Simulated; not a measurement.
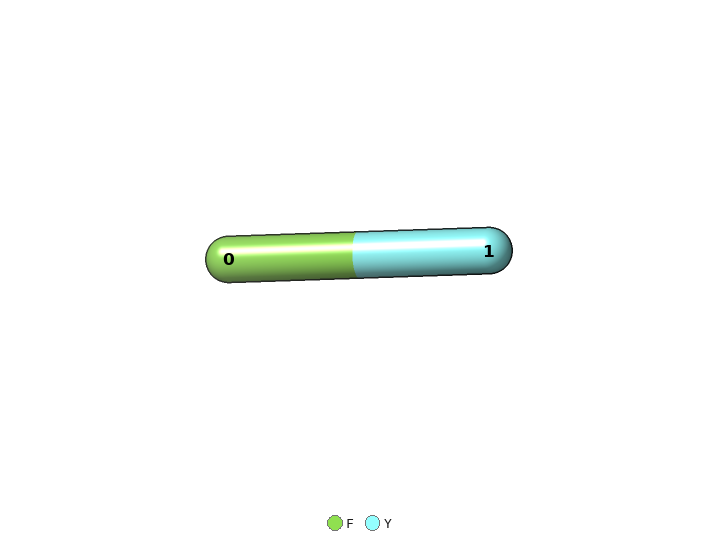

Starting geometry of the run. Atoms are numbered from 0, in the order of the input.

Input file:

```yaml
crystal:
  periodic: [false, false, false]
  atoms:
    - {symbol: F, position_ang: [0.821991, -0.274292, 0.421309]}
    - {symbol: Y, position_ang: [-0.821991, 0.274292, -0.421309]}
basis:
  gaussian: {orbitals: def2-SVP}
hamiltonian: {xc: {name: PBE}}
md: {timestep: 2 fs, n_steps: 30, ensemble: nvt_langevin, temperature: 300, initial_velocities: maxwell_boltzmann, friction: 0.01, seed: 626}
```

It was started with:

```sh
dft run in.yaml --threads 2 --pin off --events-out ev --progress --plain --max-ram 32768MiB --backend cpu
```

What the program printed (its end):

```
mean field -3755.65917830 eV, -138.0179291253 hartree, gradient 4.4e-6 eV, S^2 0.000000; 5 other end points of the search recorded, 0 dependent functions left out
the calculation of the forces begins
reference -3755.65921429 eV, -138.0179304479 hartree; 10, 10 occupied and 35, 35 virtual orbitals, 437 factors
md step    30: t =    60.00 fs  T =   144.9 K  F+E_penalty+E_count = -3755.65917830 eV  E_kin = 0.037464 eV  (105 SCF iters)
Total energy: -3755.65921429 eV, -138.0179304479 hartree
Atom 0 at     0.779450    -0.340327     0.470758 Å, force     0.599587    -0.253548     0.324694 eV/Å
Atom 1 at    -0.793333     0.324758    -0.380950 Å, force    -0.599587     0.253548    -0.324694 eV/Å
Dipole moment:    -0.289696     0.122504    -0.156879 e Å
```

The calculation finished and met its thresholds.

Cost: the calculation behind this (2 atoms in its input) took 18 s on 2 threads of AMD EPYC 7R13. The host was shared, so the time is rough. The program was a development build.
